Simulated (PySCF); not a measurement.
EPR calculation of Ge₂SiNH₇ClO

Ge₂SiNH₇ClO, multiplicity 2, SMILES [SiH3][NH][Ge]([Cl])[O][GeH3], computed with UKS BHandHLYP, IGLO-III on Cl N O Si, def2-TZVP-core on Ge, pcH-1 on H, non-relativistic, mean-field spin-orbit, GIAO (PySCF 2.14.0).

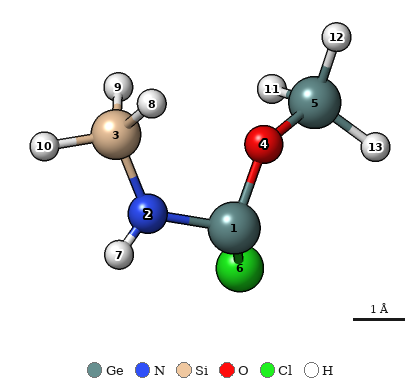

*The structure as given in the input (ball-and-stick view, seen at a tilt; atoms are numbered from 1 in the order of the input). Sticks mark near contacts.*

Bond lengths as drawn: Cl–Ge 2.21 Å, Ge–H 1.54 Å, Ge–N 1.82 Å, Ge–O 1.77 to 1.79 Å, H–N 1.02 Å, H–Si 1.49 Å and N–Si 1.76 Å.

The input
```
{"job": {"kind": "epr", "xc": "BHandHLYP"}, "charge": 0, "multiplicity": 2}
Ge    -0.027940    -1.114865    -1.188283
N      1.645825    -0.816921    -0.536922
Si     2.114296     0.651951     0.305907
O     -0.861600     0.318189    -0.574723
Ge    -2.472552     0.480072     0.199201
Cl    -0.966401    -2.877033    -0.250986
H      2.373314    -1.472415    -0.805188
H      1.944919     1.881269    -0.522942
H      1.345959     0.820040     1.573297
H      3.565208     0.485514     0.624954
H     -2.389134    -0.079458     1.628035
H     -2.752449     1.989383     0.195090
H     -3.509423    -0.285049    -0.641162
```

The first line tells a small driver script what to run in PySCF; the rest is the geometry in Å.

Launched with:
```bash
OMP_NUM_THREADS=1 python <driver script> task.json out
```

What the program printed
```
UKS, coarse grid
  cycle   1  E = -5037.73840065  |g| = 1.61e+00
  cycle   2  E = -5037.54908569  |g| = 1.24e+00
  cycle   3  E = -5037.87658951  |g| = 5.12e-01
  cycle   4  E = -5037.95682956  |g| = 1.19e-01
  cycle   5  E = -5037.96011170  |g| = 2.89e-02
  cycle   6  E = -5037.96042460  |g| = 9.00e-03
  cycle   7  E = -5037.96046127  |g| = 2.54e-03
  cycle   8  E = -5037.96046634  |g| = 1.01e-03
  cycle   9  E = -5037.96046877  |g| = 5.12e-04
UKS, final grid
  cycle   1  E = -5037.96047341  |g| = 4.00e-04
  cycle   2  E = -5037.96047343  |g| = 4.72e-04
  cycle   3  E = -5037.96047349  |g| = 8.44e-05
  cycle   4  E = -5037.96047350  |g| = 6.26e-05
  cycle   5  E = -5037.96047351  |g| = 1.31e-05
E = -5037.96047351 Eh   <S^2> = 0.7559 (exact 0.7500)
g shifts (ppm)      1          2          3
  rmc          -254       -254       -254
  gc              7         -6         -5
  oz_so       -5008        326       1524
  total       -5254         66       1265
hyperfine (MHz)  atom isotope    a_iso     a_fc   dipolar eigenvalues
    0  73Ge    -476.81    -479.35    -46.01     21.92     24.09
    1   14N      36.46      36.40     -7.60     -7.44     15.04
    2  29Si       0.18       0.18     -4.14      1.99      2.16
    3   17O     -44.31     -44.00    -30.57     14.79     15.78
    4  73Ge       0.88       0.88     -0.50      0.21      0.29
    5  35Cl      44.69      43.51    -31.11    -30.70     61.80
    6    1H     -12.55     -12.58    -10.36     -3.04     13.40
    7    1H      -0.34      -0.35     -1.37     -1.00      2.37
    8    1H       5.59       5.58     -1.34     -0.60      1.94
    9    1H       8.54       8.54     -1.26     -0.77      2.03
   10    1H       2.88       2.87     -1.02     -0.71      1.74
   11    1H       1.90       1.90     -0.90     -0.82      1.72
   12    1H      -1.13      -1.14     -1.30     -1.11      2.41
```

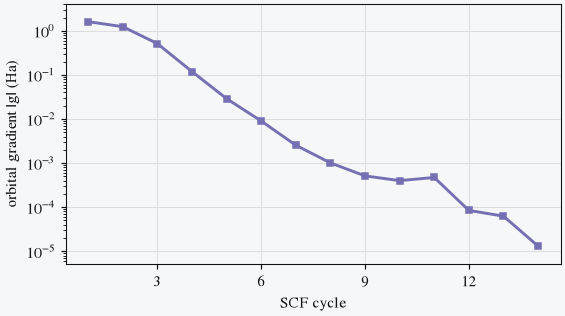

*Convergence of the self-consistent field: orbital gradient |g| against the SCF cycle.*

All cycles printed in the log are drawn one after another.

Summary

- outcome: converged
- total energy: −5037.960474 hartree
- ⟨S²⟩: 0.756
- isotropic g: 2.0010
- hardware: 1 CPU thread, shared host
- wall time: 8.5 min
- peak memory: 1.7 GiB

Hardware: one thread of Intel Xeon Platinum 8488C. The machine was shared with other jobs.
